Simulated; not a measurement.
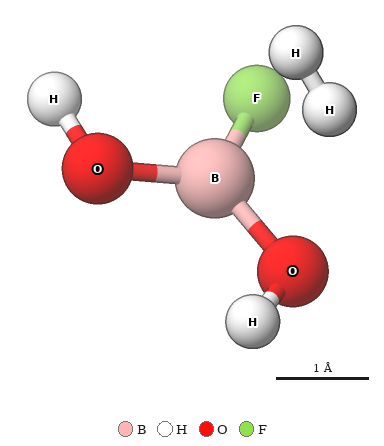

Fig. 1: The starting structure (ball-and-stick view, seen at a tilt). Bond lengths as drawn: B–F 1.35 Å, B–O 1.37 to 1.39 Å, H–H 0.72 Å and H–O 0.97 to 0.98 Å.

## Run report: BH$_{4}$O$_{2}$F, geometry relaxation

The run: geometry relaxation of BH$_{4}$O$_{2}$F. Method and program: RKS PBE/def2-SVP.

It belongs to a series of runs on one base structure; here: end point B relaxed.

## Input
```yaml
crystal:
  periodic: [false, false, false]
  atoms:
    - { symbol: B, position_ang: [0.098064, 0.527626, -0.214097] }
    - { symbol: H, position_ang: [-0.062318, -0.465438, 1.963125] }
    - { symbol: O, position_ang: [1.336722, -0.015641, -0.427802] }
    - { symbol: H, position_ang: [1.272703, -0.885231, -0.862352] }
    - { symbol: F, position_ang: [-1.015969, -0.12294, -0.603193] }
    - { symbol: O, position_ang: [-0.055351, 1.769843, 0.381261] }
    - { symbol: H, position_ang: [0.816132, 2.126567, 0.635156] }
    - { symbol: H, position_ang: [-0.198482, 0.243915, 1.986002] }
basis:
  gaussian: { orbitals: def2-SVP }
hamiltonian:
  xc: pbe
relax:
  f_tol: 0.03
  max_steps: 50
```

Machine: 2 threads of Intel Xeon @ 2.50GHz (Skylake/Cascade Lake), 32 GiB of memory available, shared host.

Command:
```bash
dft run input.yaml --threads 2 --pin off --max-ram 3072MiB --backend cpu --events-out ev --progress --plain --runs-dir out
```

## Output
```
The last accepted step is kept in [file] (removed where the run ends without a failure and the disk answers)
Engine: dft, x86_64-unknown-linux-gnu
Functional definition: PBE
  parameter kappa = 0.804
  parameter beta = 0.06672455060314922
  exchange = pbe_x(kappa = kappa, mu = beta*pi^2/3)
  correlation = pbe_c(beta = beta)
820 factors; their error is unknown
mean field evaluation 1: about -7534.2082 eV, gradient 6.9e1 eV
mean field evaluation 2: about -7514.4645 eV, gradient 1.2e2 eV
mean field evaluation 4: about -7542.0952 eV, gradient 6.9e0 eV
mean field evaluation 8: about -7542.1623 eV, gradient 2.4e-1 eV
mean field evaluation 16: about -7542.1352 eV, gradient 2.6e-5 eV
mean field -7542.13524884 eV, -277.1683581521 hartree, gradient 2.6e-5 eV, S^2 0.000000; 0 other end points of the search recorded, 0 dependent functions left out
the calculation of the forces begins
reference -7542.13527624 eV, -277.1683591589 hartree; 17, 17 occupied and 59, 59 virtual orbitals, 820 factors
relax step   1: F+E_penalty+E_count = -7542.13524884 eV  Δ(F+E_penalty+E_count) = +0.000e0 eV  max|allowed force component| = 1.864e0 eV/Å  Δτ_max = 0.0000 Å  (26 SCF iters, accepted)
these checks for a lower state are left out or cut short: starts, cluster_reference, orbital_swaps, neighbouring_geometries, increment
820 factors; their error is unknown
mean field -7542.25336852 eV, -277.1726989702 hartree, gradient 8.2e-6 eV, S^2 0.000000; 0 other end points of the search recorded, 0 dependent functions left out
[... from here on the field's lines of each further geometry are left out, up to the last ...]
relax step   2: F+E_penalty+E_count = -7542.25336852 eV  Δ(F+E_penalty+E_count) = -1.181e-1 eV  max|allowed force component| = 3.883e-1 eV/Å  Δτ_max = 0.1982 Å  (27 SCF iters, accepted)
relax step   3: F+E_penalty+E_count = -7542.28602054 eV  Δ(F+E_penalty+E_count) = -3.265e-2 eV  max|allowed force component| = 1.990e-1 eV/Å  Δτ_max = 0.1932 Å  (27 SCF iters, accepted)
relax step   4: F+E_penalty+E_count = -7542.29741828 eV  Δ(F+E_penalty+E_count) = -1.140e-2 eV  max|allowed force component| = 1.346e-1 eV/Å  Δτ_max = 0.1932 Å  (26 SCF iters, accepted)
relax step   5: F+E_penalty+E_count = -7542.30076619 eV  Δ(F+E_penalty+E_count) = -3.348e-3 eV  max|allowed force component| = 1.552e-1 eV/Å  Δτ_max = 0.1081 Å  (26 SCF iters, accepted)
relax step   6: F+E_penalty+E_count = -7542.30357193 eV  Δ(F+E_penalty+E_count) = -2.806e-3 eV  max|allowed force component| = 2.211e-1 eV/Å  Δτ_max = 0.0789 Å  (25 SCF iters, accepted)
relax step   7: F+E_penalty+E_count = -7542.30545791 eV  Δ(F+E_penalty+E_count) = -1.886e-3 eV  max|allowed force component| = 4.428e-1 eV/Å  Δτ_max = 0.1157 Å  (27 SCF iters, accepted)
relax step   8: F+E_penalty+E_count = -7542.31093562 eV  Δ(F+E_penalty+E_count) = -5.478e-3 eV  max|allowed force component| = 1.774e-1 eV/Å  Δτ_max = 0.0438 Å  (26 SCF iters, accepted)
relax step   9: F+E_penalty+E_count = -7542.31479829 eV  Δ(F+E_penalty+E_count) = -3.863e-3 eV  max|allowed force component| = 8.136e-2 eV/Å  Δτ_max = 0.0982 Å  (27 SCF iters, accepted)
relax step  10: F+E_penalty+E_count = -7542.31659268 eV  Δ(F+E_penalty+E_count) = -1.794e-3 eV  max|allowed force component| = 2.817e-1 eV/Å  Δτ_max = 0.1948 Å  (27 SCF iters, accepted)
relax step  11: F+E_penalty+E_count = -7542.31949114 eV  Δ(F+E_penalty+E_count) = -2.898e-3 eV  max|allowed force component| = 9.141e-2 eV/Å  Δτ_max = 0.0250 Å  (26 SCF iters, accepted)
relax step  12: F+E_penalty+E_count = -7542.32056416 eV  Δ(F+E_penalty+E_count) = -1.073e-3 eV  max|allowed force component| = 7.307e-2 eV/Å  Δτ_max = 0.0676 Å  (26 SCF iters, accepted)
relax step  13: F+E_penalty+E_count = -7542.32176620 eV  Δ(F+E_penalty+E_count) = -1.202e-3 eV  max|allowed force component| = 8.335e-2 eV/Å  Δτ_max = 0.1244 Å  (25 SCF iters, accepted)
relax step  14: F+E_penalty+E_count = -7542.32222465 eV  Δ(F+E_penalty+E_count) = -4.584e-4 eV  max|allowed force component| = 6.670e-2 eV/Å  Δτ_max = 0.0503 Å  (25 SCF iters, accepted)
relax step  15: F+E_penalty+E_count = -7542.32255530 eV  Δ(F+E_penalty+E_count) = -3.307e-4 eV  max|allowed force component| = 4.294e-2 eV/Å  Δτ_max = 0.0460 Å  (25 SCF iters, accepted)
relax step  16: F+E_penalty+E_count = -7542.32272460 eV  Δ(F+E_penalty+E_count) = -1.693e-4 eV  max|allowed force component| = 2.569e-2 eV/Å  Δτ_max = 0.0437 Å  (25 SCF iters, accepted)
the calculation of the forces begins
reference -7542.32282637 eV, -277.1752514992 hartree; 17, 17 occupied and 59, 59 virtual orbitals, 820 factors
relax step  17: F+E_penalty+E_count = -7542.32279590 eV  Δ(F+E_penalty+E_count) = -7.129e-5 eV  max|allowed force component| = 2.317e-2 eV/Å  Δτ_max = 0.0358 Å  (25 SCF iters, accepted)
```

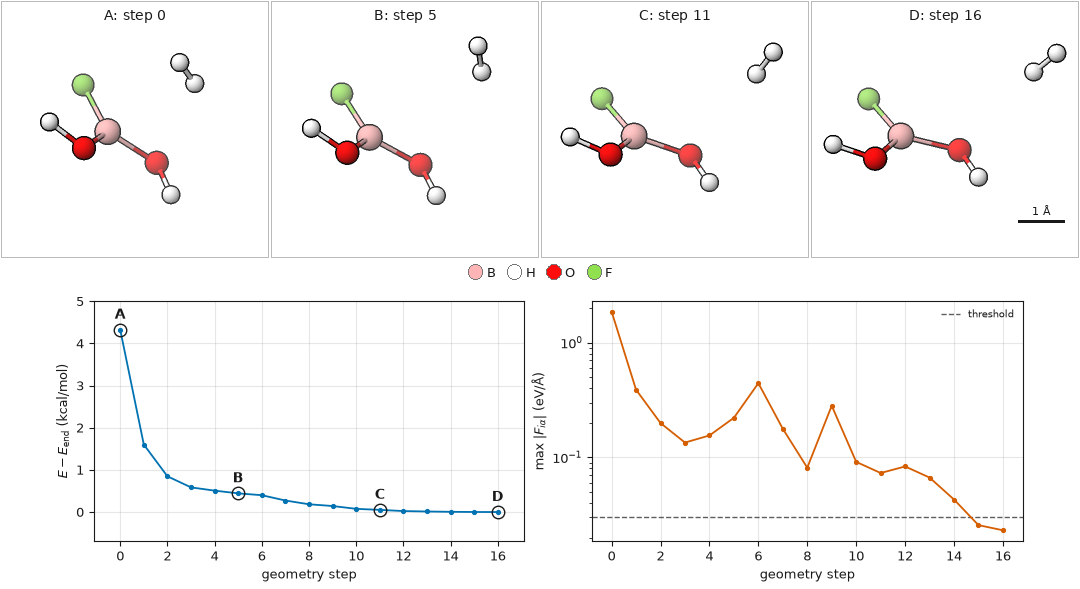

Fig. 2: Frames of the relaxation (ball-and-stick view, seen at a tilt) above the curves, on which the letters mark them (the first geometry is step 0 here and step 1 in the log).

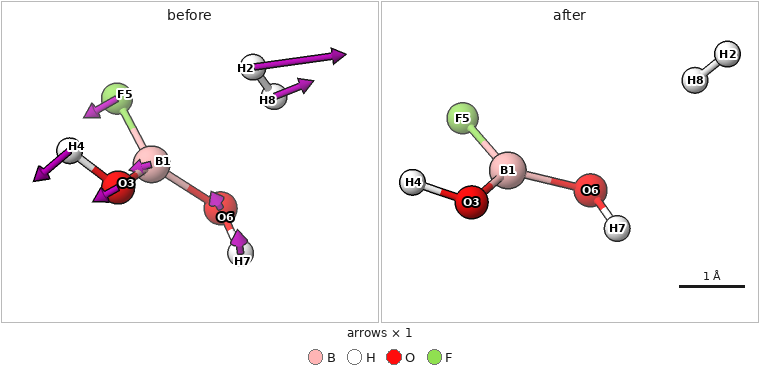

Fig. 3: Before (left) and after (right) the relaxation, at one scale (ball-and-stick view, seen at a tilt). The pink arrows give the displacements, at true length. Over 16 geometry steps the energy falls by 4.32 kcal/mol. Largest force component: 1.9 eV/Å at the start, 0.023 eV/Å at the end. H2 moves most after the best rigid fit: 1.48 Å. By element the largest moves are H 1.48 Å, F 0.63 Å, O 0.48 Å, B 0.38 Å. Among the contacts that change: H2–H8 0.723 → 0.770 Å, B1–O6 1.386 → 1.364 Å. (Atoms are counted from 1 in the order of the input.)

```
820 factors; their error is unknown
mean field -7542.32279590 eV, -277.1752503792 hartree, gradient 2.1e-5 eV, S^2 0.000000; 1 other end points of the search recorded, 0 dependent functions left out
the calculation of the forces begins
reference -7542.32282637 eV, -277.1752514992 hartree; 17, 17 occupied and 59, 59 virtual orbitals, 820 factors
Total energy: -7542.32282637 eV, -277.1752514992 hartree
Atom 0 at     0.164485     0.489055    -0.577465 Å, force     0.008848    -0.006953    -0.006784 eV/Å
Atom 1 at    -0.290791    -0.111331     3.331330 Å, force    -0.002447     0.005927    -0.013789 eV/Å
Atom 2 at     1.425299     0.069556    -0.909681 Å, force    -0.018257     0.011288     0.008503 eV/Å
Atom 3 at     1.412385    -0.582220    -1.632630 Å, force    -0.005951     0.002636     0.002740 eV/Å
Atom 4 at    -0.913391     0.012612    -1.225839 Å, force     0.002565    -0.003990    -0.003001 eV/Å
Atom 5 at    -0.044353     1.400381     0.416271 Å, force     0.023172    -0.003840    -0.001212 eV/Å
Atom 6 at     0.798548     1.680078     0.815859 Å, force    -0.009952     0.000358    -0.000011 eV/Å
Atom 7 at    -0.360679     0.220570     2.640254 Å, force     0.002022    -0.005425     0.013553 eV/Å
Dipole moment:     0.398672    -0.078580    -0.105789 e Å
```

## Trajectory as extended XYZ (Å, eV, eV/Å), 17 frames, from step=1 to step=17
```
8
Properties=species:S:1:pos:R:3:forces:R:3 step=1 energy=-7542.13525
B     0.0981    0.5276   -0.2141   -0.1438   0.6131   0.1616
H    -0.0623   -0.4654    1.9631    0.3104  -1.8642   0.1691
O     1.3367   -0.0156   -0.4278   -0.0665   0.0309  -0.0260
H     1.2727   -0.8852   -0.8624    0.0123   0.0239   0.0118
F    -1.0160   -0.1229   -0.6032    0.1184   0.1107  -0.0030
O    -0.0554    1.7698    0.3813    0.1682  -0.5136  -0.4913
H     0.8161    2.1266    0.6352   -0.0555   0.0045  -0.0469
H    -0.1985    0.2439    1.9860   -0.3436   1.5947   0.2246
8
Properties=species:S:1:pos:R:3:forces:R:3 step=2 energy=-7542.25337
B     0.1025    0.5640   -0.2632   -0.0790   0.3651   0.0250
H    -0.0786   -0.5764    2.1265   -0.0034  -0.0606   0.1005
O     1.3380    0.0031   -0.4467   -0.0216  -0.0081  -0.0203
H     1.2722   -0.8770   -0.8596    0.0077   0.0319   0.0225
F    -1.0111   -0.0840   -0.6517    0.0371   0.0465  -0.0217
O    -0.0446    1.8142    0.2924    0.1263  -0.3883  -0.1355
H     0.8232    2.1565    0.5758   -0.0493   0.0268  -0.0518
H    -0.2100    0.1785    2.0847   -0.0176  -0.0133   0.0814
8
Properties=species:S:1:pos:R:3:forces:R:3 step=3 energy=-7542.28602
B     0.1133    0.5847   -0.3297   -0.0628   0.1541   0.1330
H    -0.1121   -0.6184    2.3120   -0.0253   0.1238   0.0370
O     1.3489    0.0206   -0.5020   -0.0036  -0.0179  -0.0463
H     1.2852   -0.8590   -0.9158    0.0096   0.0319   0.0106
F    -0.9988   -0.0612   -0.7243    0.0119   0.0294  -0.0553
O    -0.0363    1.8143    0.2552    0.1040  -0.1991  -0.0807
H     0.8309    2.1592    0.5368   -0.0520   0.0197  -0.0318
H    -0.2397    0.1384    2.2257    0.0182  -0.1420   0.0336
8
Properties=species:S:1:pos:R:3:forces:R:3 step=4 energy=-7542.29742
B     0.1220    0.5895   -0.3761   -0.0346   0.0854  -0.1346
H    -0.1434   -0.6403    2.5014   -0.0125   0.0775   0.0138
O     1.3600    0.0332   -0.5584   -0.0058  -0.0763   0.0230
H     1.3008   -0.8369   -0.9927    0.0105   0.0390   0.0078
F    -0.9847   -0.0347   -0.8208    0.0189  -0.0095   0.0394
O    -0.0303    1.8046    0.2252    0.0620  -0.0508   0.0593
H     0.8349    2.1541    0.5068   -0.0510   0.0061  -0.0073
H    -0.2678    0.1092    2.3726    0.0125  -0.0713  -0.0015
8
Properties=species:S:1:pos:R:3:forces:R:3 step=5 energy=-7542.30077
B     0.1274    0.5942   -0.4173   -0.0305  -0.0986   0.0471
H    -0.1578   -0.6278    2.6079   -0.0242   0.1552  -0.0130
O     1.3662    0.0354   -0.5903   -0.0161  -0.0472  -0.0513
H     1.3113   -0.8238   -1.0469    0.0094   0.0548   0.0112
F    -0.9768   -0.0264   -0.8742    0.0374   0.0337  -0.0145
O    -0.0314    1.7811    0.2328    0.0409   0.0526   0.0043
H     0.8312    2.1320    0.5194   -0.0431  -0.0055   0.0047
H    -0.2787    0.1139    2.4268    0.0263  -0.1450   0.0115
8
Properties=species:S:1:pos:R:3:forces:R:3 step=6 energy=-7542.30357
B     0.1284    0.5867   -0.4312   -0.0383  -0.0452   0.0285
H    -0.1624   -0.5987    2.6810   -0.0340   0.2211  -0.0516
O     1.3683    0.0321   -0.6072   -0.0106  -0.0746  -0.0580
H     1.3183   -0.8129   -1.0913    0.0090   0.0809   0.0307
F    -0.9709   -0.0188   -0.9203    0.0459   0.0425   0.0124
O    -0.0361    1.7582    0.2476    0.0298   0.0008  -0.0159
H     0.8233    2.1055    0.5477   -0.0381  -0.0161   0.0068
H    -0.2775    0.1265    2.4319    0.0362  -0.2092   0.0471
8
Properties=species:S:1:pos:R:3:forces:R:3 step=7 energy=-7542.30546
B     0.1281    0.5708   -0.4452   -0.0278  -0.1299  -0.0891
H    -0.1651   -0.5282    2.7728   -0.0653   0.4428  -0.2043
O     1.3710    0.0248   -0.6296   -0.0234  -0.1688  -0.1159
H     1.3294   -0.7940   -1.1626    0.0083   0.1830   0.1094
F    -0.9625   -0.0092   -0.9858    0.0767   0.0651   0.0550
O    -0.0469    1.7085    0.2825    0.0271   0.0810   0.0509
H     0.8060    2.0456    0.6134   -0.0615  -0.0381  -0.0108
H    -0.2685    0.1604    2.4127    0.0659  -0.4351   0.2048
8
Properties=species:S:1:pos:R:3:forces:R:3 step=8 energy=-7542.31094
B     0.1288    0.5661   -0.4519   -0.0417  -0.0084   0.0029
H    -0.1669   -0.4969    2.8034   -0.0261   0.1774  -0.0837
O     1.3717    0.0235   -0.6388    0.0019  -0.1246  -0.0915
H     1.3326   -0.7866   -1.1830    0.0086   0.1315   0.0800
F    -0.9596   -0.0059   -1.0020    0.0420   0.0468   0.0310
O    -0.0503    1.6955    0.2936    0.0320  -0.0263  -0.0187
H     0.8011    2.0247    0.6349   -0.0431  -0.0269  -0.0068
H    -0.2659    0.1582    2.4019    0.0265  -0.1696   0.0869
8
Properties=species:S:1:pos:R:3:forces:R:3 step=9 energy=-7542.31480
B     0.1300    0.5497   -0.4686    0.0121  -0.0336  -0.0124
H    -0.1728   -0.4217    2.8653   -0.0013   0.0206   0.0190
O     1.3777    0.0217   -0.6720   -0.0283  -0.0610  -0.0536
H     1.3474   -0.7597   -1.2552    0.0043   0.0814   0.0530
F    -0.9511    0.0026   -1.0546    0.0148   0.0221   0.0126
O    -0.0604    1.6395    0.3296    0.0350   0.0132  -0.0006
H     0.7858    1.9515    0.6986   -0.0359  -0.0158  -0.0117
H    -0.2652    0.1951    2.4150   -0.0007  -0.0269  -0.0063
8
Properties=species:S:1:pos:R:3:forces:R:3 step=10 energy=-7542.31659
B     0.1358    0.5396   -0.5120    0.0329   0.0323  -0.0131
H    -0.1880   -0.3401    3.0415   -0.0470   0.2756  -0.2808
O     1.3871    0.0239   -0.7277   -0.0521  -0.0508  -0.0351
H     1.3668   -0.7250   -1.3524   -0.0025   0.0777   0.0589
F    -0.9369    0.0261   -1.1426    0.0232   0.0234   0.0322
O    -0.0656    1.5901    0.3378    0.0618  -0.0603  -0.0021
H     0.7735    1.8786    0.7422   -0.0614  -0.0265  -0.0416
H    -0.2812    0.1855    2.4711    0.0450  -0.2713   0.2817
8
Properties=species:S:1:pos:R:3:forces:R:3 step=11 energy=-7542.31949
B     0.1375    0.5370   -0.5137    0.0121  -0.0105   0.0340
H    -0.1912   -0.3157    3.0466   -0.0163   0.0881  -0.0847
O     1.3889    0.0257   -0.7358   -0.0283  -0.0227  -0.0372
H     1.3690   -0.7160   -1.3680   -0.0002   0.0515   0.0377
F    -0.9360    0.0236   -1.1422    0.0151   0.0284   0.0087
O    -0.0654    1.5739    0.3514    0.0361  -0.0321  -0.0283
H     0.7742    1.8633    0.7525   -0.0332  -0.0155  -0.0217
H    -0.2856    0.1870    2.4672    0.0146  -0.0872   0.0914
8
Properties=species:S:1:pos:R:3:forces:R:3 step=12 energy=-7542.32056
B     0.1403    0.5258   -0.5219    0.0112   0.0731  -0.0544
H    -0.2037   -0.2786    3.1017   -0.0005   0.0021   0.0089
O     1.3937    0.0290   -0.7608   -0.0079  -0.0365   0.0027
H     1.3771   -0.6955   -1.4118    0.0005   0.0266   0.0215
F    -0.9303    0.0298   -1.1685   -0.0007  -0.0070   0.0320
O    -0.0650    1.5477    0.3597    0.0024  -0.0530  -0.0049
H     0.7735    1.8339    0.7635   -0.0041  -0.0053  -0.0017
H    -0.2940    0.1867    2.4962   -0.0009   0.0000  -0.0040
8
Properties=species:S:1:pos:R:3:forces:R:3 step=13 energy=-7542.32177
B     0.1477    0.5176   -0.5525   -0.0184   0.0372   0.0229
H    -0.2271   -0.2140    3.2054   -0.0098   0.0548  -0.0833
O     1.4032    0.0359   -0.8087    0.0069  -0.0271  -0.0243
H     1.3920   -0.6611   -1.4896   -0.0037   0.0384   0.0341
F    -0.9208    0.0371   -1.2146    0.0070   0.0138   0.0194
O    -0.0654    1.4972    0.3754   -0.0089  -0.0674  -0.0594
H     0.7707    1.7743    0.7892    0.0190   0.0019   0.0077
H    -0.3087    0.1918    2.5536    0.0079  -0.0515   0.0829
8
Properties=species:S:1:pos:R:3:forces:R:3 step=14 energy=-7542.32222
B     0.1516    0.5083   -0.5605   -0.0176   0.0415   0.0227
H    -0.2391   -0.1805    3.2409   -0.0060   0.0284  -0.0436
O     1.4090    0.0420   -0.8351    0.0067  -0.0204  -0.0178
H     1.3995   -0.6387   -1.5322   -0.0055   0.0332   0.0315
F    -0.9173    0.0354   -1.2269    0.0027   0.0074   0.0175
O    -0.0632    1.4656    0.3902   -0.0058  -0.0651  -0.0667
H     0.7736    1.7417    0.8031    0.0214   0.0028   0.0116
H    -0.3225    0.2049    2.5786    0.0041  -0.0279   0.0447
8
Properties=species:S:1:pos:R:3:forces:R:3 step=15 energy=-7542.32255
B     0.1563    0.5018   -0.5678   -0.0046   0.0162   0.0182
H    -0.2539   -0.1542    3.2757   -0.0031   0.0052  -0.0071
O     1.4153    0.0508   -0.8622   -0.0062   0.0036  -0.0014
H     1.4050   -0.6187   -1.5693   -0.0063   0.0146   0.0138
F    -0.9157    0.0287   -1.2286    0.0011   0.0030   0.0063
O    -0.0571    1.4417    0.3994    0.0135  -0.0372  -0.0429
H     0.7821    1.7190    0.8078    0.0030  -0.0009   0.0056
H    -0.3406    0.2096    2.6032    0.0025  -0.0045   0.0074
8
Properties=species:S:1:pos:R:3:forces:R:3 step=16 energy=-7542.32272
B     0.1605    0.4945   -0.5731    0.0087  -0.0063  -0.0011
H    -0.2735   -0.1289    3.3053   -0.0019   0.0030  -0.0047
O     1.4209    0.0606   -0.8880   -0.0188   0.0157   0.0102
H     1.4097   -0.5979   -1.6048   -0.0065   0.0031   0.0027
F    -0.9145    0.0208   -1.2283    0.0017  -0.0019  -0.0010
O    -0.0511    1.4171    0.4100    0.0257  -0.0091  -0.0117
H     0.7901    1.6949    0.8145   -0.0100  -0.0013   0.0001
H    -0.3506    0.2176    2.6225    0.0011  -0.0032   0.0057
8
Properties=species:S:1:pos:R:3:forces:R:3 step=17 energy=-7542.32280
B     0.1645    0.4891   -0.5775    0.0088  -0.0070  -0.0068
H    -0.2908   -0.1113    3.3313   -0.0024   0.0059  -0.0138
O     1.4253    0.0696   -0.9097   -0.0183   0.0113   0.0085
H     1.4124   -0.5822   -1.6326   -0.0060   0.0026   0.0027
F    -0.9134    0.0126   -1.2258    0.0026  -0.0040  -0.0030
O    -0.0444    1.4004    0.4163    0.0232  -0.0038  -0.0012
H     0.7985    1.6801    0.8159   -0.0100   0.0004   0.0000
H    -0.3607    0.2206    2.6403    0.0020  -0.0054   0.0136
```

## Key numbers

```json
{"quantity": "outcome", "value": "converged"}
{"quantity": "total energy", "value": "−7542.3228 eV"}
{"quantity": "mean-field energy", "value": "−7542.3228 eV"}
{"quantity": "largest force (length of the vector) at the end", "value": "0.024 eV/Å"}
{"quantity": "wall time", "value": "23 s (CPU time 42 s)"}
{"quantity": "peak memory", "value": "0.16 GiB"}
```
